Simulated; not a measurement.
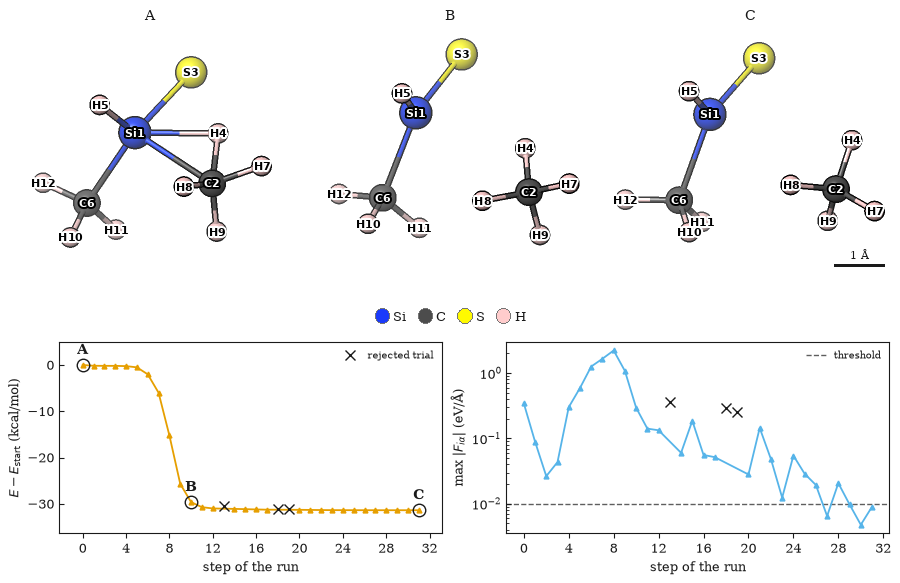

Frames of a relaxation of C₂H₈SSi, marked on the history of the run. The picture is a ball-and-stick view, seen at a tilt.

Method: RKS r2SCAN-D4/def2-mTZVP.

Input file:
```yaml
crystal:
  periodic: [false, false, false]
  atoms:
    - {symbol: Si, position_ang: [-0.741389, 0.472999, -0.048995]}
    - {symbol: C, position_ang: [1.334641, 0.534081, -0.374506]}
    - {symbol: S, position_ang: [-1.338182, 0.801816, -1.958630]}
    - {symbol: H, position_ang: [0.356612, 0.734971, -1.292402]}
    - {symbol: H, position_ang: [-0.870817, 1.557140, 0.962470]}
    - {symbol: C, position_ang: [-0.918024, -1.181022, 0.774705]}
    - {symbol: H, position_ang: [1.919756, 1.123531, -1.089715]}
    - {symbol: H, position_ang: [1.511265, 1.005166, 0.596679]}
    - {symbol: H, position_ang: [1.682999, -0.496979, -0.390451]}
    - {symbol: H, position_ang: [-0.319472, -1.254210, 1.685693]}
    - {symbol: H, position_ang: [-0.646912, -1.985509, 0.089394]}
    - {symbol: H, position_ang: [-1.970376, -1.311984, 1.045658]}
basis:
  gaussian: {orbitals: def2-mTZVP}
hamiltonian: {xc: r2scan, dispersion: d4}
relax: {f_tol: 0.01, max_steps: 60, escape_saddle: false}
```

Run as
```bash
dft run in.yaml --threads 4 --pin off --events-out ev --progress --plain --max-ram 9574MiB
```

Describe the path.

Answer. H7 moves most after the best rigid fit: 1.13 Å. By element the largest moves are H 1.13 Å, S 0.93 Å, Si 0.81 Å, C 0.58 Å. Among the contacts that change: S3–H4 1.822 → 3.681 Å, Si1–H4 1.679 → 3.257 Å, Si1–C2 2.102 → 3.454 Å, C2–H4 1.356 → 1.090 Å. Bonds break, among them: Si1–C2 (2.10 → 3.45 Å), Si1–H4 (1.68 → 3.26 Å). Bond angles that change, for instance: H4–C2–H7 82.2° → 109.2°, H4–C2–H8 130.8° → 109.9°, S3–Si1–C6 122.3° → 127.2°. After 28 accepted moves (31 points after the start) the energy has fallen by 31.4 kcal/mol. The largest force component goes from 0.34 to 0.009 eV/Å. The line search rejected the trial steps at points 13, 18, 19 of the run, counted from 0. The forces were under the threshold at step 27 (counted from 0), but the run went on from there. From step 0 to 10: S3 moves most (0.82 Å), energy −29.6 kcal/mol. From step 10 to 31: H4 moves most (0.75 Å), energy −1.75 kcal/mol.

Run time: a run of the r2SCAN-D4/def2-mTZVP relaxation behind this (12 atoms in its input) took 48 s of wall time on 4 threads of Intel Xeon Platinum 8488C. The host was shared with other jobs. The program was a development build.
